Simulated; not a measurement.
**Molecular dynamics of ZrH₂BrCl₂OF (part 1 of 5)**

ZrH₂BrCl₂OF, computed with RKS B3LYP-D4/def2-SVP.

It belongs to a series of runs on one base structure; here: dynamics from the highest image of the converged band. Figures and captions count atoms from 1; the log counts them from 0 in places.

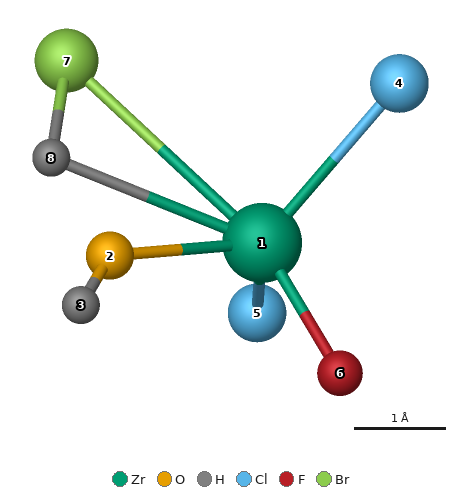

Fig. 1: The starting structure (ball-and-stick view, seen at a tilt; atoms are numbered from 1 in the order of the input). Sticks mark near contacts. Bond lengths as drawn: Br–H 1.57 Å, Br–Zr 3.02 Å, Cl–Zr 2.35 Å, F–Zr 1.89 Å, H–O 0.97 Å, H–Zr 2.56 Å and O–Zr 2.03 Å.

Input:
```yaml
crystal:
  periodic: [false, false, false]
  atoms:
    - { symbol: Zr, position_ang: [0.079059, 0.206918, 0.006626] }
    - { symbol: O, position_ang: [-0.077666, 0.128604, 2.033487] }
    - { symbol: H, position_ang: [-0.486092, -0.447096, 2.694433] }
    - { symbol: Cl, position_ang: [2.110415, -0.384964, -1.019177] }
    - { symbol: Cl, position_ang: [-1.186695, 1.793951, -1.17951] }
    - { symbol: F, position_ang: [-0.94513, -1.366187, -0.246865] }
    - { symbol: Br, position_ang: [1.484188, 2.431331, 1.486088] }
    - { symbol: H, position_ang: [0.693021, 1.300942, 2.232817] }
basis:
  gaussian: { orbitals: def2-SVP }
hamiltonian:
  xc: b3lyp
  dispersion: d4
md:
  timestep: 0.5
  n_steps: 200
  ensemble: nve
  temperature: 100.0
  initial_velocities: maxwell_boltzmann
  seed: 9565
```

Launched with:
```bash
dft run input.yaml --threads 4 --pin off --max-ram 5120MiB --backend cpu --events-out ev --progress --plain --runs-dir out
```

Output:
```
Engine: dft, aarch64-unknown-linux-gnu
Functional definition: B3LYP
  parameter a0 = 0.2
  parameter ax = 0.72
  parameter ac = 0.81
  exchange = (1 - a0 - ax)*slater_x + ax*b88_x + a0*exact_x
  correlation = (1 - ac)*vwn_rpa_c + ac*lyp_c
1410 factors; integrals over basis functions are off by at most 2.5e-4 eV
mean field evaluation 1: about -101151.9586 eV, gradient 6.4e1 eV
mean field evaluation 2: about -101094.7336 eV, gradient 1.9e2 eV
mean field evaluation 4: about -101158.8809 eV, gradient 1.1e1 eV
mean field evaluation 8: about -101159.1373 eV, gradient 4.9e-1 eV
mean field evaluation 16: about -101159.1379 eV, gradient 4.2e-5 eV
mean field -101159.13788953 eV, -3717.5297493139 hartree, gradient 4.1e-5 eV, S^2 0.000000; 0 other end points of the search recorded, 0 dependent functions left out
the calculation of the forces begins
reference -101159.13823424 eV, -3717.5297619815 hartree; 50, 50 occupied and 87, 87 virtual orbitals, 1410 factors
md step     0: t =     0.00 fs  T =   100.0 K  F+E_penalty+E_count = -101159.59274310 eV  E_kin = 0.077556 eV  conserved = -101159.51518710 eV  (29 SCF iters)
these checks for a lower state are left out or cut short: starts, cluster_reference, orbital_swaps, neighbouring_geometries, increment
1410 factors; integrals over basis functions are off by at most 2.5e-4 eV
mean field -101159.13739327 eV, -3717.5297310765 hartree, gradient 2.7e-5 eV, S^2 0.000000; 0 other end points of the search recorded, 0 dependent functions left out
the calculation of the forces begins
reference -101159.13773798 eV, -3717.5297437446 hartree; 50, 50 occupied and 87, 87 virtual orbitals, 1410 factors
md step     1: t =     0.50 fs  T =    99.6 K  F+E_penalty+E_count = -101159.59241345 eV  E_kin = 0.077235 eV  conserved = -101159.51517892 eV  (25 SCF iters, 3 dispersion substeps)
[... from here on the SCF iterations and repeated set-up lines of each step are left out, up to the last step ...]
md step     2: t =     1.00 fs  T =    98.4 K  F+E_penalty+E_count = -101159.59149386 eV  E_kin = 0.076333 eV  conserved = -101159.51516056 eV  (25 SCF iters, 3 dispersion substeps)
md step     3: t =     1.50 fs  T =    96.9 K  F+E_penalty+E_count = -101159.59026358 eV  E_kin = 0.075122 eV  conserved = -101159.51514161 eV  (26 SCF iters, 3 dispersion substeps)
md step     4: t =     2.00 fs  T =    95.3 K  F+E_penalty+E_count = -101159.58901533 eV  E_kin = 0.073884 eV  conserved = -101159.51513155 eV  (26 SCF iters, 3 dispersion substeps)
md step     5: t =     2.50 fs  T =    93.8 K  F+E_penalty+E_count = -101159.58790375 eV  E_kin = 0.072768 eV  conserved = -101159.51513560 eV  (26 SCF iters, 3 dispersion substeps)
md step     6: t =     3.00 fs  T =    92.5 K  F+E_penalty+E_count = -101159.58686944 eV  E_kin = 0.071718 eV  conserved = -101159.51515107 eV  (26 SCF iters, 3 dispersion substeps)
md step     7: t =     3.50 fs  T =    90.9 K  F+E_penalty+E_count = -101159.58568499 eV  E_kin = 0.070517 eV  conserved = -101159.51516772 eV  (26 SCF iters, 3 dispersion substeps)
md step     8: t =     4.00 fs  T =    88.9 K  F+E_penalty+E_count = -101159.58409870 eV  E_kin = 0.068922 eV  conserved = -101159.51517639 eV  (26 SCF iters, 3 dispersion substeps)
md step     9: t =     4.50 fs  T =    86.1 K  F+E_penalty+E_count = -101159.58198237 eV  E_kin = 0.066810 eV  conserved = -101159.51517193 eV  (26 SCF iters, 3 dispersion substeps)
md step    10: t =     5.00 fs  T =    82.8 K  F+E_penalty+E_count = -101159.57941005 eV  E_kin = 0.064254 eV  conserved = -101159.51515606 eV  (26 SCF iters, 3 dispersion substeps)
md step    11: t =     5.50 fs  T =    79.3 K  F+E_penalty+E_count = -101159.57663075 eV  E_kin = 0.061495 eV  conserved = -101159.51513620 eV  (26 SCF iters, 3 dispersion substeps)
md step    12: t =     6.00 fs  T =    75.9 K  F+E_penalty+E_count = -101159.57395738 eV  E_kin = 0.058836 eV  conserved = -101159.51512097 eV  (26 SCF iters, 3 dispersion substeps)
md step    13: t =     6.50 fs  T =    72.9 K  F+E_penalty+E_count = -101159.57163151 eV  E_kin = 0.056515 eV  conserved = -101159.51511625 eV  (26 SCF iters, 3 dispersion substeps)
md step    14: t =     7.00 fs  T =    70.4 K  F+E_penalty+E_count = -101159.56972550 eV  E_kin = 0.054601 eV  conserved = -101159.51512404 eV  (26 SCF iters, 3 dispersion substeps)
md step    15: t =     7.50 fs  T =    68.3 K  F+E_penalty+E_count = -101159.56811765 eV  E_kin = 0.052978 eV  conserved = -101159.51514013 eV  (26 SCF iters, 3 dispersion substeps)
md step    16: t =     8.00 fs  T =    66.3 K  F+E_penalty+E_count = -101159.56655532 eV  E_kin = 0.051399 eV  conserved = -101159.51515680 eV  (26 SCF iters, 3 dispersion substeps)
md step    17: t =     8.50 fs  T =    64.0 K  F+E_penalty+E_count = -101159.56477680 eV  E_kin = 0.049611 eV  conserved = -101159.51516581 eV  (26 SCF iters, 3 dispersion substeps)
md step    18: t =     9.00 fs  T =    61.2 K  F+E_penalty+E_count = -101159.56264153 eV  E_kin = 0.047479 eV  conserved = -101159.51516211 eV  (26 SCF iters, 3 dispersion substeps)
md step    19: t =     9.50 fs  T =    58.1 K  F+E_penalty+E_count = -101159.56020672 eV  E_kin = 0.045060 eV  conserved = -101159.51514684 eV  (26 SCF iters, 3 dispersion substeps)
md step    20: t =    10.00 fs  T =    54.9 K  F+E_penalty+E_count = -101159.55770584 eV  E_kin = 0.042578 eV  conserved = -101159.51512783 eV  (26 SCF iters, 3 dispersion substeps)
md step    21: t =    10.50 fs  T =    52.0 K  F+E_penalty+E_count = -101159.55542983 eV  E_kin = 0.040315 eV  conserved = -101159.51511525 eV  (26 SCF iters, 3 dispersion substeps)
md step    22: t =    11.00 fs  T =    49.6 K  F+E_penalty+E_count = -101159.55357143 eV  E_kin = 0.038456 eV  conserved = -101159.51511593 eV  (30 SCF iters, 3 dispersion substeps)
md step    23: t =    11.50 fs  T =    47.7 K  F+E_penalty+E_count = -101159.55212040 eV  E_kin = 0.036991 eV  conserved = -101159.51512921 eV  (26 SCF iters, 3 dispersion substeps)
md step    24: t =    12.00 fs  T =    46.1 K  F+E_penalty+E_count = -101159.55087272 eV  E_kin = 0.035725 eV  conserved = -101159.51514762 eV  (26 SCF iters, 3 dispersion substeps)
md step    25: t =    12.50 fs  T =    44.3 K  F+E_penalty+E_count = -101159.54954768 eV  E_kin = 0.034387 eV  conserved = -101159.51516074 eV  (26 SCF iters, 3 dispersion substeps)
md step    26: t =    13.00 fs  T =    42.3 K  F+E_penalty+E_count = -101159.54794553 eV  E_kin = 0.032784 eV  conserved = -101159.51516152 eV  (26 SCF iters, 3 dispersion substeps)
md step    27: t =    13.50 fs  T =    39.9 K  F+E_penalty+E_count = -101159.54605625 eV  E_kin = 0.030907 eV  conserved = -101159.51514948 eV  (26 SCF iters, 3 dispersion substeps)
md step    28: t =    14.00 fs  T =    37.3 K  F+E_penalty+E_count = -101159.54406828 eV  E_kin = 0.028938 eV  conserved = -101159.51513026 eV  (26 SCF iters, 3 dispersion substeps)
md step    29: t =    14.50 fs  T =    35.0 K  F+E_penalty+E_count = -101159.54228191 eV  E_kin = 0.027169 eV  conserved = -101159.51511242 eV  (26 SCF iters, 3 dispersion substeps)
md step    30: t =    15.00 fs  T =    33.4 K  F+E_penalty+E_count = -101159.54097608 eV  E_kin = 0.025873 eV  conserved = -101159.51510352 eV  (25 SCF iters, 3 dispersion substeps)
md step    31: t =    15.50 fs  T =    32.5 K  F+E_penalty+E_count = -101159.54029046 eV  E_kin = 0.025184 eV  conserved = -101159.51510693 eV  (25 SCF iters, 3 dispersion substeps)
md step    32: t =    16.00 fs  T =    32.3 K  F+E_penalty+E_count = -101159.54017223 eV  E_kin = 0.025052 eV  conserved = -101159.51512067 eV  (26 SCF iters, 3 dispersion substeps)
md step    33: t =    16.50 fs  T =    32.6 K  F+E_penalty+E_count = -101159.54040762 eV  E_kin = 0.025269 eV  conserved = -101159.51513814 eV  (25 SCF iters, 3 dispersion substeps)
md step    34: t =    17.00 fs  T =    33.0 K  F+E_penalty+E_count = -101159.54072536 eV  E_kin = 0.025574 eV  conserved = -101159.51515090 eV  (25 SCF iters, 3 dispersion substeps)
md step    35: t =    17.50 fs  T =    33.2 K  F+E_penalty+E_count = -101159.54092868 eV  E_kin = 0.025776 eV  conserved = -101159.51515247 eV  (25 SCF iters, 3 dispersion substeps)
md step    36: t =    18.00 fs  T =    33.3 K  F+E_penalty+E_count = -101159.54099457 eV  E_kin = 0.025853 eV  conserved = -101159.51514193 eV  (25 SCF iters, 3 dispersion substeps)
md step    37: t =    18.50 fs  T =    33.5 K  F+E_penalty+E_count = -101159.54108653 eV  E_kin = 0.025961 eV  conserved = -101159.51512504 eV  (25 SCF iters, 3 dispersion substeps)
md step    38: t =    19.00 fs  T =    34.0 K  F+E_penalty+E_count = -101159.54146455 eV  E_kin = 0.026353 eV  conserved = -101159.51511168 eV  (25 SCF iters, 3 dispersion substeps)
md step    39: t =    19.50 fs  T =    35.1 K  F+E_penalty+E_count = -101159.54233327 eV  E_kin = 0.027223 eV  conserved = -101159.51511052 eV  (25 SCF iters, 3 dispersion substeps)
md step    40: t =    20.00 fs  T =    36.9 K  F+E_penalty+E_count = -101159.54371117 eV  E_kin = 0.028588 eV  conserved = -101159.51512328 eV  (26 SCF iters, 3 dispersion substeps)
md step    41: t =    20.50 fs  T =    39.0 K  F+E_penalty+E_count = -101159.54540047 eV  E_kin = 0.030256 eV  conserved = -101159.51514411 eV  (26 SCF iters, 3 dispersion substeps)
md step    42: t =    21.00 fs  T =    41.1 K  F+E_penalty+E_count = -101159.54707615 eV  E_kin = 0.031913 eV  conserved = -101159.51516315 eV  (26 SCF iters, 3 dispersion substeps)
md step    43: t =    21.50 fs  T =    42.9 K  F+E_penalty+E_count = -101159.54844170 eV  E_kin = 0.033270 eV  conserved = -101159.51517142 eV  (26 SCF iters, 3 dispersion substeps)
md step    44: t =    22.00 fs  T =    44.1 K  F+E_penalty+E_count = -101159.54936619 eV  E_kin = 0.034200 eV  conserved = -101159.51516600 eV  (26 SCF iters, 3 dispersion substeps)
md step    45: t =    22.50 fs  T =    44.8 K  F+E_penalty+E_count = -101159.54993132 eV  E_kin = 0.034781 eV  conserved = -101159.51515054 eV  (26 SCF iters, 3 dispersion substeps)
md step    46: t =    23.00 fs  T =    45.4 K  F+E_penalty+E_count = -101159.55037555 eV  E_kin = 0.035243 eV  conserved = -101159.51513301 eV  (30 SCF iters, 3 dispersion substeps)
md step    47: t =    23.50 fs  T =    46.2 K  F+E_penalty+E_count = -101159.55097134 eV  E_kin = 0.035850 eV  conserved = -101159.51512160 eV  (26 SCF iters, 3 dispersion substeps)
md step    48: t =    24.00 fs  T =    47.4 K  F+E_penalty+E_count = -101159.55189669 eV  E_kin = 0.036775 eV  conserved = -101159.51512132 eV  (26 SCF iters, 3 dispersion substeps)
md step    49: t =    24.50 fs  T =    49.0 K  F+E_penalty+E_count = -101159.55315673 eV  E_kin = 0.038025 eV  conserved = -101159.51513222 eV  (26 SCF iters, 3 dispersion substeps)
md step    50: t =    25.00 fs  T =    50.8 K  F+E_penalty+E_count = -101159.55458510 eV  E_kin = 0.039436 eV  conserved = -101159.51514872 eV  (26 SCF iters, 3 dispersion substeps)
md step    51: t =    25.50 fs  T =    52.6 K  F+E_penalty+E_count = -101159.55592669 eV  E_kin = 0.040764 eV  conserved = -101159.51516304 eV  (26 SCF iters, 3 dispersion substeps)
md step    52: t =    26.00 fs  T =    53.9 K  F+E_penalty+E_count = -101159.55696321 eV  E_kin = 0.041796 eV  conserved = -101159.51516733 eV  (26 SCF iters, 3 dispersion substeps)
md step    53: t =    26.50 fs  T =    54.8 K  F+E_penalty+E_count = -101159.55763013 eV  E_kin = 0.042472 eV  conserved = -101159.51515848 eV  (26 SCF iters, 3 dispersion substeps)
md step    54: t =    27.00 fs  T =    55.3 K  F+E_penalty+E_count = -101159.55806190 eV  E_kin = 0.042921 eV  conserved = -101159.51514073 eV  (26 SCF iters, 3 dispersion substeps)
md step    55: t =    27.50 fs  T =    56.0 K  F+E_penalty+E_count = -101159.55853218 eV  E_kin = 0.043409 eV  conserved = -101159.51512296 eV  (26 SCF iters, 3 dispersion substeps)
md step    56: t =    28.00 fs  T =    57.0 K  F+E_penalty+E_count = -101159.55931356 eV  E_kin = 0.044199 eV  conserved = -101159.51511503 eV  (26 SCF iters, 3 dispersion substeps)
md step    57: t =    28.50 fs  T =    58.5 K  F+E_penalty+E_count = -101159.56052644 eV  E_kin = 0.045405 eV  conserved = -101159.51512185 eV  (26 SCF iters, 3 dispersion substeps)
md step    58: t =    29.00 fs  T =    60.5 K  F+E_penalty+E_count = -101159.56206479 eV  E_kin = 0.046925 eV  conserved = -101159.51513987 eV  (26 SCF iters, 3 dispersion substeps)
md step    59: t =    29.50 fs  T =    62.5 K  F+E_penalty+E_count = -101159.56364649 eV  E_kin = 0.048486 eV  conserved = -101159.51516047 eV  (26 SCF iters, 3 dispersion substeps)
md step    60: t =    30.00 fs  T =    64.2 K  F+E_penalty+E_count = -101159.56495386 eV  E_kin = 0.049781 eV  conserved = -101159.51517325 eV  (26 SCF iters, 3 dispersion substeps)
md step    61: t =    30.50 fs  T =    65.3 K  F+E_penalty+E_count = -101159.56578937 eV  E_kin = 0.050617 eV  conserved = -101159.51517275 eV  (26 SCF iters, 3 dispersion substeps)
md step    62: t =    31.00 fs  T =    65.8 K  F+E_penalty+E_count = -101159.56615946 eV  E_kin = 0.050999 eV  conserved = -101159.51516071 eV  (26 SCF iters, 3 dispersion substeps)
md step    63: t =    31.50 fs  T =    65.9 K  F+E_penalty+E_count = -101159.56625181 eV  E_kin = 0.051108 eV  conserved = -101159.51514405 eV  (27 SCF iters, 3 dispersion substeps)
md step    64: t =    32.00 fs  T =    66.0 K  F+E_penalty+E_count = -101159.56632880 eV  E_kin = 0.051198 eV  conserved = -101159.51513104 eV  (26 SCF iters, 3 dispersion substeps)
md step    65: t =    32.50 fs  T =    66.4 K  F+E_penalty+E_count = -101159.56659466 eV  E_kin = 0.051467 eV  conserved = -101159.51512811 eV  (26 SCF iters, 3 dispersion substeps)
md step    66: t =    33.00 fs  T =    67.0 K  F+E_penalty+E_count = -101159.56709615 eV  E_kin = 0.051959 eV  conserved = -101159.51513683 eV  (26 SCF iters, 3 dispersion substeps)
md step    67: t =    33.50 fs  T =    67.8 K  F+E_penalty+E_count = -101159.56769968 eV  E_kin = 0.052547 eV  conserved = -101159.51515294 eV  (26 SCF iters, 3 dispersion substeps)
md step    68: t =    34.00 fs  T =    68.3 K  F+E_penalty+E_count = -101159.56815558 eV  E_kin = 0.052987 eV  conserved = -101159.51516846 eV  (26 SCF iters, 3 dispersion substeps)
md step    69: t =    34.50 fs  T =    68.4 K  F+E_penalty+E_count = -101159.56822293 eV  E_kin = 0.053048 eV  conserved = -101159.51517498 eV  (26 SCF iters, 3 dispersion substeps)
md step    70: t =    35.00 fs  T =    67.9 K  F+E_penalty+E_count = -101159.56780114 eV  E_kin = 0.052634 eV  conserved = -101159.51516748 eV  (30 SCF iters, 3 dispersion substeps)
md step    71: t =    35.50 fs  T =    66.9 K  F+E_penalty+E_count = -101159.56700440 eV  E_kin = 0.051856 eV  conserved = -101159.51514821 eV  (26 SCF iters, 3 dispersion substeps)
md step    72: t =    36.00 fs  T =    65.8 K  F+E_penalty+E_count = -101159.56612917 eV  E_kin = 0.051004 eV  conserved = -101159.51512528 eV  (26 SCF iters, 3 dispersion substeps)
md step    73: t =    36.50 fs  T =    65.0 K  F+E_penalty+E_count = -101159.56552366 eV  E_kin = 0.050413 eV  conserved = -101159.51511033 eV  (26 SCF iters, 3 dispersion substeps)
md step    74: t =    37.00 fs  T =    64.9 K  F+E_penalty+E_count = -101159.56541687 eV  E_kin = 0.050307 eV  conserved = -101159.51511024 eV  (26 SCF iters, 3 dispersion substeps)
md step    75: t =    37.50 fs  T =    65.4 K  F+E_penalty+E_count = -101159.56580931 eV  E_kin = 0.050685 eV  conserved = -101159.51512445 eV  (26 SCF iters, 3 dispersion substeps)
md step    76: t =    38.00 fs  T =    66.2 K  F+E_penalty+E_count = -101159.56648445 eV  E_kin = 0.051340 eV  conserved = -101159.51514458 eV  (26 SCF iters, 3 dispersion substeps)
md step    77: t =    38.50 fs  T =    67.0 K  F+E_penalty+E_count = -101159.56713594 eV  E_kin = 0.051976 eV  conserved = -101159.51515968 eV  (26 SCF iters, 3 dispersion substeps)
md step    78: t =    39.00 fs  T =    67.5 K  F+E_penalty+E_count = -101159.56753284 eV  E_kin = 0.052370 eV  conserved = -101159.51516273 eV  (26 SCF iters, 3 dispersion substeps)
md step    79: t =    39.50 fs  T =    67.7 K  F+E_penalty+E_count = -101159.56762924 eV  E_kin = 0.052476 eV  conserved = -101159.51515358 eV  (26 SCF iters, 3 dispersion substeps)
md step    80: t =    40.00 fs  T =    67.6 K  F+E_penalty+E_count = -101159.56756776 eV  E_kin = 0.052430 eV  conserved = -101159.51513796 eV  (26 SCF iters, 3 dispersion substeps)
md step    81: t =    40.50 fs  T =    67.6 K  F+E_penalty+E_count = -101159.56758788 eV  E_kin = 0.052463 eV  conserved = -101159.51512512 eV  (26 SCF iters, 3 dispersion substeps)
md step    82: t =    41.00 fs  T =    68.0 K  F+E_penalty+E_count = -101159.56788950 eV  E_kin = 0.052768 eV  conserved = -101159.51512179 eV  (26 SCF iters, 3 dispersion substeps)
md step    83: t =    41.50 fs  T =    68.8 K  F+E_penalty+E_count = -101159.56852381 eV  E_kin = 0.053393 eV  conserved = -101159.51513037 eV  (26 SCF iters, 3 dispersion substeps)
md step    84: t =    42.00 fs  T =    69.9 K  F+E_penalty+E_count = -101159.56935568 eV  E_kin = 0.054208 eV  conserved = -101159.51514750 eV  (26 SCF iters, 3 dispersion substeps)
md step    85: t =    42.50 fs  T =    70.9 K  F+E_penalty+E_count = -101159.57011659 eV  E_kin = 0.054951 eV  conserved = -101159.51516537 eV  (26 SCF iters, 3 dispersion substeps)
md step    86: t =    43.00 fs  T =    71.4 K  F+E_penalty+E_count = -101159.57052705 eV  E_kin = 0.055352 eV  conserved = -101159.51517500 eV  (26 SCF iters, 3 dispersion substeps)
md step    87: t =    43.50 fs  T =    71.3 K  F+E_penalty+E_count = -101159.57043669 eV  E_kin = 0.055266 eV  conserved = -101159.51517053 eV  (26 SCF iters, 3 dispersion substeps)
md step    88: t =    44.00 fs  T =    70.6 K  F+E_penalty+E_count = -101159.56991401 eV  E_kin = 0.054761 eV  conserved = -101159.51515272 eV  (26 SCF iters, 3 dispersion substeps)
md step    89: t =    44.50 fs  T =    69.8 K  F+E_penalty+E_count = -101159.56923273 eV  E_kin = 0.054103 eV  conserved = -101159.51512956 eV  (26 SCF iters, 3 dispersion substeps)
md step    90: t =    45.00 fs  T =    69.2 K  F+E_penalty+E_count = -101159.56874873 eV  E_kin = 0.053636 eV  conserved = -101159.51511238 eV  (26 SCF iters, 3 dispersion substeps)
md step    91: t =    45.50 fs  T =    69.1 K  F+E_penalty+E_count = -101159.56872597 eV  E_kin = 0.053616 eV  conserved = -101159.51510965 eV  (26 SCF iters, 3 dispersion substeps)
md step    92: t =    46.00 fs  T =    69.7 K  F+E_penalty+E_count = -101159.56920730 eV  E_kin = 0.054085 eV  conserved = -101159.51512192 eV  (26 SCF iters, 3 dispersion substeps)
md step    93: t =    46.50 fs  T =    70.7 K  F+E_penalty+E_count = -101159.57000570 eV  E_kin = 0.054864 eV  conserved = -101159.51514164 eV  (26 SCF iters, 3 dispersion substeps)
md step    94: t =    47.00 fs  T =    71.8 K  F+E_penalty+E_count = -101159.57081924 eV  E_kin = 0.055661 eV  conserved = -101159.51515791 eV  (30 SCF iters, 3 dispersion substeps)
md step    95: t =    47.50 fs  T =    72.5 K  F+E_penalty+E_count = -101159.57139810 eV  E_kin = 0.056235 eV  conserved = -101159.51516278 eV  (26 SCF iters, 3 dispersion substeps)
md step    96: t =    48.00 fs  T =    72.9 K  F+E_penalty+E_count = -101159.57166759 eV  E_kin = 0.056512 eV  conserved = -101159.51515512 eV  (26 SCF iters, 3 dispersion substeps)
md step    97: t =    48.50 fs  T =    73.0 K  F+E_penalty+E_count = -101159.57174687 eV  E_kin = 0.056606 eV  conserved = -101159.51514049 eV  (26 SCF iters, 3 dispersion substeps)
md step    98: t =    49.00 fs  T =    73.2 K  F+E_penalty+E_count = -101159.57186462 eV  E_kin = 0.056737 eV  conserved = -101159.51512745 eV  (26 SCF iters, 3 dispersion substeps)
md step    99: t =    49.50 fs  T =    73.6 K  F+E_penalty+E_count = -101159.57222513 eV  E_kin = 0.057101 eV  conserved = -101159.51512380 eV  (26 SCF iters, 3 dispersion substeps)
md step   100: t =    50.00 fs  T =    74.5 K  F+E_penalty+E_count = -101159.57288973 eV  E_kin = 0.057758 eV  conserved = -101159.51513187 eV  (26 SCF iters, 3 dispersion substeps)
md step   101: t =    50.50 fs  T =    75.5 K  F+E_penalty+E_count = -101159.57373215 eV  E_kin = 0.058583 eV  conserved = -101159.51514911 eV  (26 SCF iters, 3 dispersion substeps)
md step   102: t =    51.00 fs  T =    76.5 K  F+E_penalty+E_count = -101159.57448251 eV  E_kin = 0.059315 eV  conserved = -101159.51516793 eV  (26 SCF iters, 3 dispersion substeps)
```

Time and hardware: the B3LYP-D4/def2-SVP dynamics run behind this (8 atoms in its input) needed 11 min on 4 threads of Arm Neoverse V1, with a peak memory of 0.43 GiB. The host was shared, so the time is rough. The program was a development build.
